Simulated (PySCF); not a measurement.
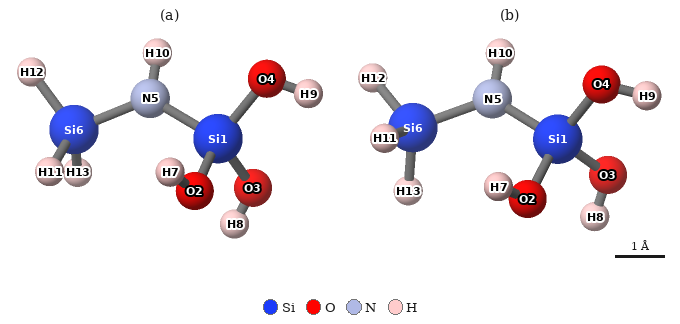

The structure of Si2NH7O3 before (left) and after (right) a relaxation, at one scale.

A ball-and-stick model, seen at a tilt.

The start comes from GFN2-xTB. Its atoms were then displaced at random by about 0.03 Å.

Method: PBE0-D3(BJ)/def2-SVP geometry optimisation, gas phase in PySCF 2.14.0, density-fitted response routines. 

> What changed between the two?

The atom that moves furthest after the best rigid fit is H13 (0.86 Å). Largest moves by element: H 0.86 Å, O 0.42 Å, Si 0.22 Å, N 0.20 Å. Near-neighbour distances that change, for instance: O3–H8 0.855 → 0.961 Å, Si1–O3 1.739 → 1.651 Å, O4–H9 0.908 → 0.962 Å, Si6–H13 1.545 → 1.495 Å. Among the angles between lasting bonds that change: O3–Si1–N5 110.3° → 117.3°, Si1–O4–H9 109.3° → 114.5°, O2–Si1–O4 121.3° → 116.1°. Among other motions, groups turn about Si1–N5 by about 25°, N5–Si6 by about 20°. The energy falls by 0.860 eV in 18 geometry steps. The run took 2.4 min on 1 thread of Intel(R) Xeon(R) Platinum 8259CL CPU @ 2.50GHz (shared host).
